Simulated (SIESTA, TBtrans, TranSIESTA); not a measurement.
# CN in line between two Sb chains (relaxed at zero bias, lead layers held): electron transport, part 4 of 5

How does CN in line between two Sb chains (relaxed at zero bias, lead layers held) carry current as the voltage rises? The current runs along the third cell vector; the first and last atoms are layers of the leads.

SIESTA 5.4.2, TranSIESTA 5.4.2 and TBtrans 5.4.2; PBE, numerical atomic orbitals (DZP), PseudoDojo norm-conserving files converted to PSML; Green functions with half-infinite leads (the session's first sound run).

So far, transmission at the Fermi level: step 5 (transmission at zero bias) 1.60; step 7 (bias 0.1 V) 1.61; step 9 (bias 0.2 V) 1.62.

## 10. The open system under bias, case first run, bias 0.4 V

This step: PBE, numerical atomic orbitals (DZP), PseudoDojo norm-conserving files converted to PSML; open system by non-equilibrium Green functions (TranSIESTA 5.4.2).

The bias moves on to 0.4 V from the last converged density.

File DEV.fdf:

```
SystemLabel DEV
NumberOfAtoms 12
NumberOfSpecies 3
%block ChemicalSpeciesLabel
  1 51 Sb
  2 6 C
  3 7 N
%endblock ChemicalSpeciesLabel
LatticeConstant 1.0 Ang
%block LatticeVectors
  9.000000 0.000000 0.000000
  0.000000 9.000000 0.000000
  0.000000 0.000000 29.845900
%endblock LatticeVectors
AtomicCoordinatesFormat Ang
%block AtomicCoordinatesAndAtomicSpecies
  4.500000 4.500000 1.375000 1
  4.500000 4.500000 4.125000 1
  4.500000 4.500000 6.875000 1
  4.500000 4.500000 9.496675 1
  4.500000 4.500000 12.264253 1
  4.500000 4.500000 14.324701 2
  4.500000 4.500000 15.529050 3
  4.500000 4.500000 17.646170 1
  4.500000 4.500000 20.341484 1
  4.500000 4.500000 22.970900 1
  4.500000 4.500000 25.720900 1
  4.500000 4.500000 28.470900 1
%endblock AtomicCoordinatesAndAtomicSpecies
XC.Functional GGA
XC.Authors PBE
PAO.BasisSize DZP
PAO.EnergyShift 0.01 Ry
PAO.SplitNorm 0.15
Mesh.Cutoff 300 Ry
ElectronicTemperature 300 K
Spin non-polarized
MaxSCFIterations 120
SCF.MustConverge true
SCF.DM.Tolerance 0.002
SCF.H.Tolerance 0.03 eV
TS.SCF.DM.Tolerance 0.0001
TS.SCF.H.Tolerance 3.675e-04 Ry
SCF.Mixer.Method Pulay
SCF.Mixer.Weight 0.1
SCF.Mixer.History 4
WriteMullikenPop 1
%block kgrid.MonkhorstPack
  1 0 0 0.0
  0 1 0 0.0
  0 0 6 0.0
%endblock kgrid.MonkhorstPack
%block TS.Elecs
  Left
  Right
%endblock TS.Elecs
%block TS.Elec.Left
  HS ELEC.TSHS
  DM-init bulk
  chemical-potential Left
  semi-inf-direction -A3
  electrode-position 1
  bulk true
  Eta 0.0001 eV
  Out-of-core true
  tbt.Out-of-core false
%endblock TS.Elec.Left
%block TS.Elec.Right
  HS ELEC.TSHS
  DM-init bulk
  chemical-potential Right
  semi-inf-direction +A3
  electrode-position end -1
  bulk true
  Eta 0.0001 eV
  Out-of-core true
  tbt.Out-of-core false
%endblock TS.Elec.Right
%block TS.ChemPots
  Left
  Right
%endblock TS.ChemPots
%block TS.ChemPot.Left
  mu V/2
  contour.eq
    begin
      C-Left
      T-Left
    end
%endblock TS.ChemPot.Left
%block TS.Contour.C-Left
  part circle
  from -50.0 eV + V/2 to -10 kT + V/2
  points 25
  method g-legendre
%endblock TS.Contour.C-Left
%block TS.Contour.T-Left
  part tail
  from prev to inf
  points 10
  method g-fermi
%endblock TS.Contour.T-Left
%block TS.ChemPot.Right
  mu -V/2
  contour.eq
    begin
      C-Right
      T-Right
    end
%endblock TS.ChemPot.Right
%block TS.Contour.C-Right
  part circle
  from -50.0 eV - V/2 to -10 kT - V/2
  points 25
  method g-legendre
%endblock TS.Contour.C-Right
%block TS.Contour.T-Right
  part tail
  from prev to inf
  points 10
  method g-fermi
%endblock TS.Contour.T-Right
TS.Elecs.Neglect.Principal true
TS.Contours.Eq.Pole 2.5 eV
%block TS.Contours.nEq
  neq
%endblock TS.Contours.nEq
%block TS.Contour.nEq.neq
  part line
  from -|V|/2 - 5 kT to |V|/2 + 5 kT
  delta 0.02 eV
  method mid-rule
%endblock TS.Contour.nEq.neq
SaveElectrostaticPotential true
DM.UseSaveDM true
SolutionMethod transiesta
TS.Voltage 0.4 eV
TS.SCF.dQ.Converge false
TS.Contours.nEq.Eta 0.005 eV
```

Started as:

```sh
> OMP_NUM_THREADS=1 mpirun -n 4 siesta DEV.fdf > main.scf0.4.out
```

The log of the run:

```text
[...]
initatomlists: Number of atoms, orbitals, and projectors:     12   206   196
siesta: k-grid: Number of k-points = 4
ts: Voltage                                         =    0.4000 Volts
Attempting to read DM, EDM from TSDE file... Succeeded...
InitMesh: MESH = 96 x 96 x 320 = 2949120
[...]
iscf     Eharris(eV)        E_KS(eV)     FreeEng(eV)     dDmax    Ef(eV) dHmax(eV)
[...]
ts-scf:    8   -30687.936157   -30687.935237   -30687.935237  0.000138 -4.379738  0.003682
ts-q:    67.927    43.996     1.081    43.996     1.056  0.598E-01
[...]
ts-q:    67.927    43.996     1.081    43.996     1.056  0.600E-01
ts-scf:   11   -30687.936264   -30687.936928   -30687.936928  0.000063 -4.379738  0.001803
[...]
SCF Convergence by DM+H criterion
max |DM_out - DM_in|         :     0.0000633237
max |H_out - H_in|      (eV) :     0.0018027517
     Q(TS) - Q(dev)          :     0.0599877733
SCF cycle converged after 11 iterations
Total charge                  [Q]  :    159.05999
Excess charge                [dQ]  :  5.99878E-02
siesta:         Total =  -25168.541419
siesta:         Fermi =      -4.379738
dhscf: Vacuum level (max, mean) =    0.277081    0.031827 eV
Job completed
```

Run time: 13 s. Hardware: 4 MPI ranks of Arm Neoverse V1, shared host; peak memory 1.1 GiB.

The potential energy less that at 0 V, bias 0.4 V oscillates, so the rows of the table below give means over windows of 4.76 Å about each position, cut where the curve ends. Its maxima inside the range that stand out by 2 % of the span (Å: eV): 7.8: 0.206, 12.6: 0.0950, 18.4: -0.0702, 20.1: -0.0461, 24.8: -0.172. Its minima: 5.1: 0.170, 11.3: 0.0490, 17.3: -0.0993, 19.2: -0.0824, 22.3: -0.202.

Electrostatic, mean over the points within 1.5 Å of the atoms' projections. Potential energy less that at 0 V, bias 0.4 V against z; means over each step:

```
z (Å)  potential energy less that at 0 V, bias 0.4 V (eV)
 2.38                                               0.183
 7.14                                               0.169
11.90                                              0.0693
16.66                                             -0.0461
21.42                                              -0.137
26.18                                              -0.178
```

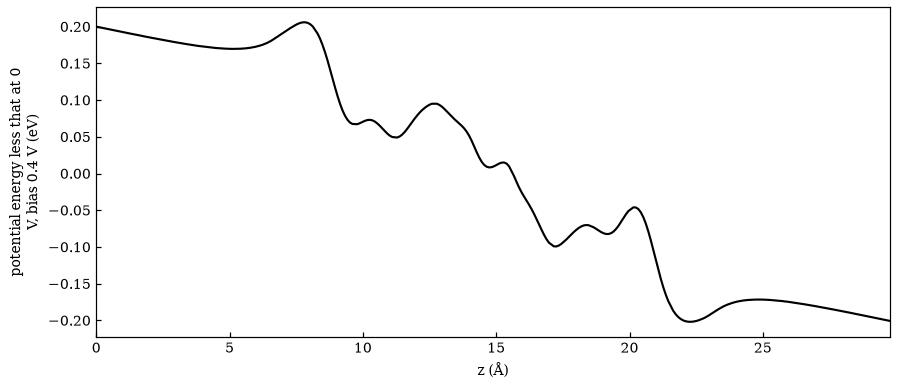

Potential energy less that at 0 V, bias 0.4 V against z.

The open region is not held to a fixed charge; it ends 0.06 electron over neutrality, which can shift levels. Over a third of the bias falls in the electrode layers or within 2 Å of them; a longer scattering region was not tried.

## 11. Transmission and current under bias, case first run, bias 0.4 V

This step: PBE, numerical atomic orbitals (DZP), PseudoDojo norm-conserving files converted to PSML; open system by non-equilibrium Green functions (TBtrans 5.4.2).

File TBT.fdf:

```
TS.Voltage 0.4 eV
%block TBT.k
  1 0 0 0.0
  0 1 0 0.0
  0 0 1 0.0
%endblock TBT.k
%block TBT.Contour.line
  from -2.0125 eV to 2.0125 eV
  delta 0.025 eV
  method mid-rule
%endblock TBT.Contour.line
TBT.T.Bulk true
TBT.DOS.Gf true
TBT.T.Eig 3
TBT.Elecs.Eta 0.0001 eV
TBT.DOS.A true
TBT.Current.Orb true
%include DEV.fdf
```

Started as:

```sh
> OMP_NUM_THREADS=1 mpirun -n 4 tbtrans TBT.fdf > main.tbt0.4.out
```

The log of the run:

```text
[set-up: chosen lines alone; mixer, timer, moment and ruler lines and repeats of a warning are left out throughout]
                           *  WELCOME TO TBtrans  *
reinit: Reading from file TBT.fdf
reinit: System Label: DEV
tbt: Number of transport k-points = 1
tbt: Electronic temperature (reference)             =  300.0000 K
tbt: Voltage                                        =    0.4000 Volts
tbt:           >> Electrodes <<
tbt: >> Left
tbt:   Chemical shift                               =    0.200000 eV
tbt:   Electronic temperature                       =  300.000000 K
[...]
tbt:   Chemical shift                               =   -0.200000 eV
tbt:   Electronic temperature                       =  300.000000 K
tbt:   Electrode self-energy imaginary Eta          =  0.1000E-03 eV
ts:              >> TBtrans contour <<
 Left principal cell is perfect!
 Right principal cell is perfect!
Region (6): [A]-device
  [ 4 -- 9 ]
  [ 1 -- 3 ]
  [ 4 -- 5 ]
  [ 10 -- 12 ]
  [ 8 -- 9 ]
Region (3): [TRI] device region
tbt: [memory] sum of electrode and sparse: 877.656 kB
tbt: Estimated file size of DEV.TBT.nc: 4.684 MB
[...]
Currents (ensure entire Fermi function window):
Left -> Right, V [V] / I [A]: 0.400000     V / 0.248918E-04 A
Left -> Right, V [V] / P [W]: 0.400000     V / -.510137E-05 W
```

It took 1.7 s on 4 MPI ranks; peak memory 0.19 GiB.

One spin; bias 0.4 V. The transmission by energy, zero at the mean Fermi level:

```
energy (eV)  transmission
    -2.0000         0.112
    -1.7500         0.113
    -1.5000         0.111
    -1.4000          1.06
    -1.2500         0.560
    -1.0000         0.719
    -0.7500          1.07
    -0.5000          1.45
    -0.2500          1.66
    -0.1500          1.67
     0.0000          1.63
     0.2500          1.42
     0.5000          1.16
     0.7500         0.965
     1.0000         0.856
     1.2500         0.839
     1.5000         0.941
     1.7500          1.38
     2.0000        0.0597
```

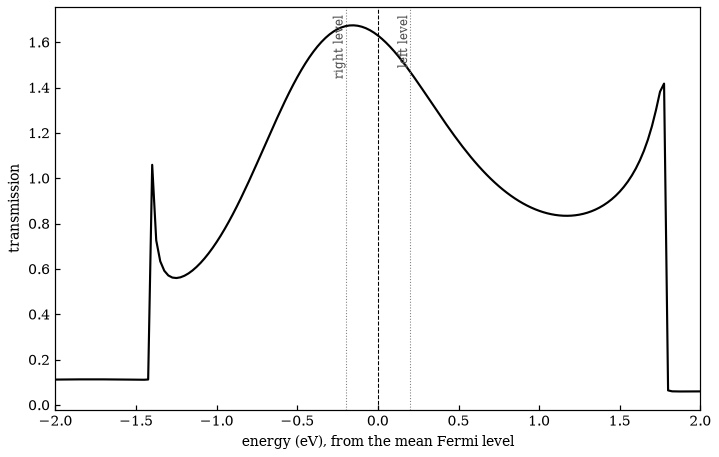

Transmission, plotted against energy.

The current is 49.8 μA for both spins, so I/V is 1.61 G0. TBtrans prints one spin, half of that. By hand: Landauer's sum over the window from -0.2 to 0.2 eV: T at five even points is 1.67, 1.67, 1.63, 1.56, 1.47, Simpson's rule gives a mean of 1.61, and I ≈ 77.48 µS × 1.61 × 0.4 V = 49.9 μA, with sharp Fermi edges.

## 12. Transmission and current under bias, case first run, bias 0.7 V

The self-consistent run for this step, of the same form as before, is left out; it ended after 13 cycles with 0.059 electron out of balance.

TBT.fdf, as its differences from that of step 11:

```diff
@@ -1,2 +1,2 @@
-TS.Voltage 0.4 eV
+TS.Voltage 0.7 eV
 %block TBT.k
```

Started as:

```sh
> OMP_NUM_THREADS=1 mpirun -n 4 tbtrans TBT.fdf > main.tbt0.7.out
```

The log of the run:

```text
[set-up: chosen lines alone; mixer, timer, moment and ruler lines and repeats of a warning are left out throughout]
                           *  WELCOME TO TBtrans  *
reinit: Reading from file TBT.fdf
reinit: System Label: DEV
tbt: Number of transport k-points = 1
tbt: Electronic temperature (reference)             =  300.0000 K
tbt: Voltage                                        =    0.7000 Volts
tbt:           >> Electrodes <<
tbt: >> Left
tbt:   Chemical shift                               =    0.350000 eV
tbt:   Electronic temperature                       =  300.000000 K
[...]
tbt:   Chemical shift                               =   -0.350000 eV
tbt:   Electronic temperature                       =  300.000000 K
tbt:   Electrode self-energy imaginary Eta          =  0.1000E-03 eV
ts:              >> TBtrans contour <<
 Left principal cell is perfect!
 Right principal cell is perfect!
Region (6): [A]-device
  [ 4 -- 9 ]
  [ 1 -- 3 ]
  [ 4 -- 5 ]
  [ 10 -- 12 ]
  [ 8 -- 9 ]
Region (3): [TRI] device region
tbt: [memory] sum of electrode and sparse: 877.656 kB
tbt: Estimated file size of DEV.TBT.nc: 4.684 MB
[...]
Currents (ensure entire Fermi function window):
Left -> Right, V [V] / I [A]: 0.700000     V / 0.419981E-04 A
Left -> Right, V [V] / P [W]: 0.700000     V / -.150357E-04 W
```

It took 1.6 s on 4 MPI ranks; peak memory 0.19 GiB.

One spin; bias 0.7 V. Transmission against energy, zero at the mean Fermi level:

```
energy (eV)  transmission
     -2.000         0.111
     -1.800         0.112
     -1.600         0.111
     -1.400         0.109
     -1.250         0.844
     -1.200         0.720
     -1.000         0.747
     -0.800         0.967
     -0.600          1.24
     -0.400          1.47
     -0.200          1.61
     -0.100          1.64
      0.000          1.62
      0.200          1.49
      0.400          1.28
      0.600          1.08
      0.800         0.943
      1.000         0.868
      1.200         0.865
      1.400         0.973
      1.600          1.52
      1.625          1.76
      1.800        0.0595
      2.000        0.0603
```

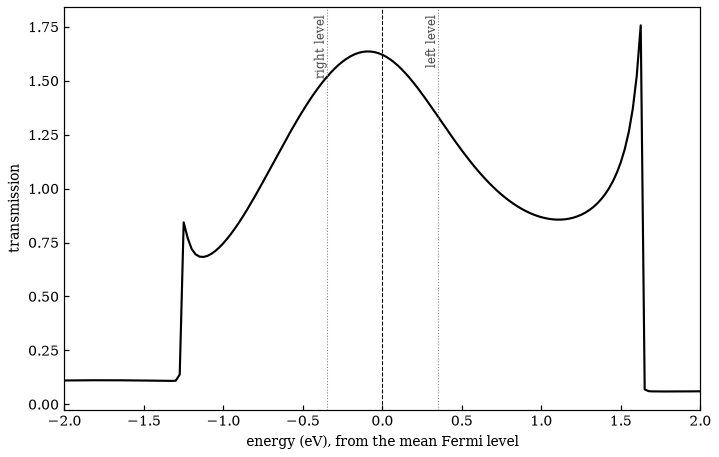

Transmission, plotted against energy.

The current is 84.0 μA for both spins, so I/V is 1.55 G0. TBtrans prints one spin, half of that.

## 13. Current against voltage, case first run

This step: PBE, numerical atomic orbitals (DZP), PseudoDojo norm-conserving files converted to PSML; open system by non-equilibrium Green functions (SIESTA post-processed).

The currents of all voltages are gathered, beside the estimate that a fixed zero-bias T(E) would give.

Table of current through one cell, both spins by bias:

```
bias (V)  self-consistent (μA)  from the zero-bias transmission (μA)
   0.000                     0                                     0
   0.100                  12.5                                  12.4
   0.200                  25.0                                  24.7
   0.400                  49.8                                  49.1
   0.700                  84.0                                  84.3
```

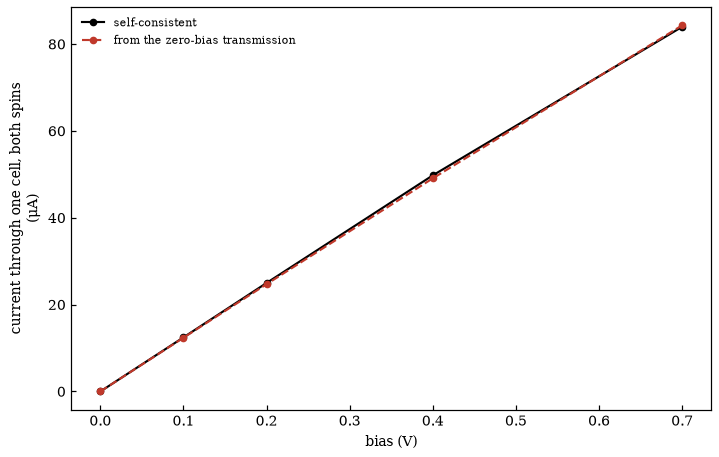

Current through one cell, both spins, plotted against bias.

## 14. The open system under bias, case bias reversed, bias -0.1 V

This step: PBE, numerical atomic orbitals (DZP), PseudoDojo norm-conserving files converted to PSML; open system by non-equilibrium Green functions (TranSIESTA 5.4.2).

The bias is reversed, starting again from a zero-bias density: -0.1 V.

DEV.fdf, as its differences from that of step 10:

```diff
@@ -136,3 +136,3 @@
 SolutionMethod transiesta
-TS.Voltage 0.4 eV
+TS.Voltage -0.1 eV
 TS.SCF.dQ.Converge false
```

Started as:

```sh
> OMP_NUM_THREADS=1 mpirun -n 4 siesta DEV.fdf > reverse.scf-0.1.out
```

The log of the run:

```text
[...]
initatomlists: Number of atoms, orbitals, and projectors:     12   206   196
siesta: k-grid: Number of k-points = 4
ts: Voltage                                         =   -0.1000 Volts
Attempting to read DM, EDM from TSDE file... Succeeded...
InitMesh: MESH = 96 x 96 x 320 = 2949120
[...]
iscf     Eharris(eV)        E_KS(eV)     FreeEng(eV)     dDmax    Ef(eV) dHmax(eV)
[...]
ts-scf:    4   -30688.082380   -30688.025522   -30688.025522  0.000941 -4.379738  0.023361
ts-q:    67.927    43.996     1.079    43.996     1.056  0.589E-01
[...]
ts-q:    67.928    43.996     1.080    43.996     1.056  0.591E-01
ts-scf:    7   -30688.023206   -30688.024574   -30688.024574  0.000092 -4.379738  0.003028
[...]
SCF Convergence by DM+H criterion
max |DM_out - DM_in|         :     0.0000924892
max |H_out - H_in|      (eV) :     0.0030276331
     Q(TS) - Q(dev)          :     0.0590637374
SCF cycle converged after 7 iterations
Total charge                  [Q]  :    159.05906
Excess charge                [dQ]  :  5.90637E-02
siesta:         Total =  -25168.629066
siesta:         Fermi =      -4.379738
dhscf: Vacuum level (max, mean) =    0.110663    0.029050 eV
Job completed
```

Wall time 10 s (4 MPI ranks); peak memory 1.1 GiB.

The potential energy less that at 0 V, bias -0.1 V oscillates, so the rows of the table below give means over windows of 6.06 Å about each position, cut where the curve ends. Its maxima inside the range that stand out by 2 % of the span (Å: eV): 5.0: -0.0428, 9.6: -0.0174, 11.3: -0.0130, 17.3: 0.0252, 22.3: 0.0504. Its minima: 7.8: -0.0530, 10.3: -0.0199, 12.9: -0.0254, 20.2: 0.00847, 24.8: 0.0425.

Electrostatic, mean over the points within 1.5 Å of the atoms' projections. The potential energy less that at 0 V, bias -0.1 V by z; means over each step:

```
z (Å)  potential energy less that at 0 V, bias -0.1 V (eV)
 3.03                                              -0.0453
 9.09                                              -0.0318
15.15                                             -0.00249
21.21                                               0.0321
27.27                                               0.0454
```

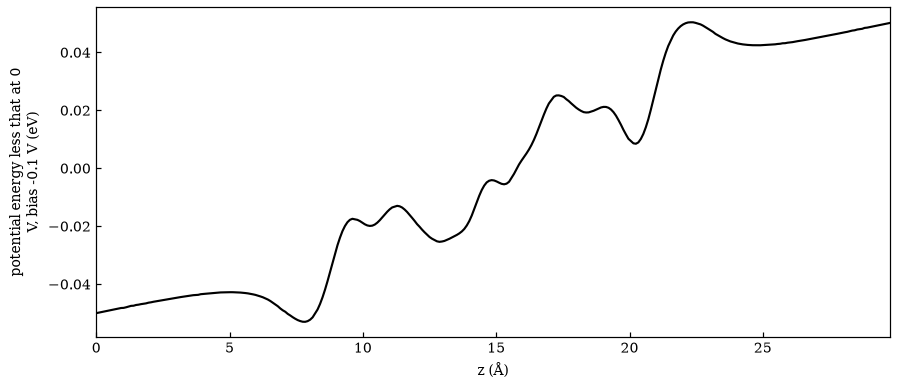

Potential energy less that at 0 V, bias -0.1 V against z.

The open region is not held to a fixed charge; it ends 0.059 electron over neutrality, which can shift levels. Over a third of the bias falls in the electrode layers or within 2 Å of them; a longer scattering region was not tried.

## 15. Transmission and current under bias, case bias reversed, bias -0.1 V

This step: PBE, numerical atomic orbitals (DZP), PseudoDojo norm-conserving files converted to PSML; open system by non-equilibrium Green functions (TBtrans 5.4.2).

TBT.fdf, as its differences from that of step 12:

```diff
@@ -1,2 +1,2 @@
-TS.Voltage 0.7 eV
+TS.Voltage -0.1 eV
 %block TBT.k
```

Started as:

```sh
> OMP_NUM_THREADS=1 mpirun -n 4 tbtrans TBT.fdf > reverse.tbt-0.1.out
```

The log of the run:

```text
[set-up: chosen lines alone; mixer, timer, moment and ruler lines and repeats of a warning are left out throughout]
                           *  WELCOME TO TBtrans  *
reinit: Reading from file TBT.fdf
reinit: System Label: DEV
tbt: Number of transport k-points = 1
tbt: Electronic temperature (reference)             =  300.0000 K
tbt: Voltage                                        =   -0.1000 Volts
tbt:           >> Electrodes <<
tbt: >> Left
tbt:   Chemical shift                               =   -0.050000 eV
tbt:   Electronic temperature                       =  300.000000 K
[...]
tbt:   Chemical shift                               =    0.050000 eV
tbt:   Electronic temperature                       =  300.000000 K
tbt:   Electrode self-energy imaginary Eta          =  0.1000E-03 eV
ts:              >> TBtrans contour <<
 Left principal cell is perfect!
 Right principal cell is perfect!
Region (6): [A]-device
  [ 4 -- 9 ]
  [ 1 -- 3 ]
  [ 4 -- 5 ]
  [ 10 -- 12 ]
  [ 8 -- 9 ]
Region (3): [TRI] device region
tbt: [memory] sum of electrode and sparse: 877.656 kB
tbt: Estimated file size of DEV.TBT.nc: 4.684 MB
[...]
Currents (ensure entire Fermi function window):
Left -> Right, V [V] / I [A]: -.100000     V / -.613829E-05 A
Left -> Right, V [V] / P [W]: -.100000     V / -.299944E-06 W
```

It took 1.6 s on 4 MPI ranks; peak memory 0.2 GiB.

One spin; bias -0.1 V. Table of transmission by energy, zero at the mean Fermi level:

```
energy (eV)  transmission
     -2.000         0.113
     -1.800         0.114
     -1.600         0.114
     -1.550         0.881
     -1.400         0.462
     -1.200         0.522
     -1.000         0.711
     -0.800          1.02
     -0.600          1.37
     -0.400          1.60
     -0.225          1.66
     -0.200          1.66
      0.000          1.59
      0.200          1.44
      0.400          1.25
      0.600          1.09
      0.800         0.958
      1.000         0.878
      1.200         0.846
      1.400         0.860
      1.600         0.918
      1.800         0.976
      2.000        0.0593
```

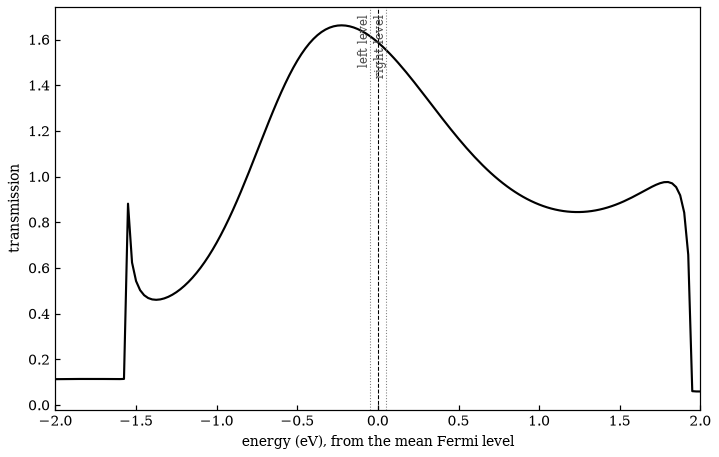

Transmission, plotted against energy.

The current is -12.3 μA for both spins, so I/V is 1.58 G0. TBtrans prints one spin, half of that. By hand: Landauer's sum over the window from -0.05 to 0.05 eV: T at five even points is 1.62, 1.60, 1.59, 1.57, 1.55, Simpson's rule gives a mean of 1.59, and I ≈ 77.48 µS × 1.59 × -0.1 V = -12.3 μA, with sharp Fermi edges.

[end of part 4 of 5]

[Logs are printed without paths, hosts, clocks, repeated set-up lines and the standing remarks that a program may print on its own settings, such as how far it seeks lower states.]

[Hosts, paths, dates, database ids (printed as entryN), source tags and the programs' standing remarks are cut or masked in the printed files.]

[The hand estimate by Mott's formula is printed only where it lies within 25 % of the full integral.]
